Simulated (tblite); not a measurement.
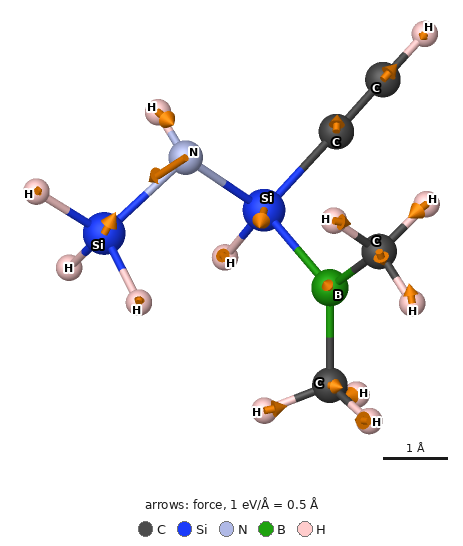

Starting geometry of C4H12BNSi2 with the computed forces as orange arrows. Style: ball-and-stick. Shown at a tilt.

Method: tblite 0.8.0, GFN2-xTB geometry optimisation, gas phase. 

Question: What follows when this structure is relaxed?

Answer: It isn't relaxed: the largest force vector, on the N atom, is 1.99 eV/Å. The final displacements have little in common with the starting forces (cosine between the two patterns 0.24). The energy falls by 55.2 kJ/mol in 90 geometry steps. The largest move after the best rigid fit is that of an H atom, 0.73 Å. Largest moves by element: H 0.73 Å, N 0.63 Å, C 0.36 Å, Si 0.34 Å, B 0.13 Å. Near-neighbour distances that change, for instance: N–Si 1.795 → 1.723 Å, C–Si 1.821 → 1.865 Å, N–Si 1.794 → 1.757 Å, H–N 1.043 → 1.008 Å. Bond angles that change, for instance: Si–N–Si 107.3° → 129.8°, B–Si–H 109.6° → 118.2°, Si–N–H 106.1° → 113.7°. The run took 0.86 s on 1 thread of Arm Neoverse V1, on a shared host.
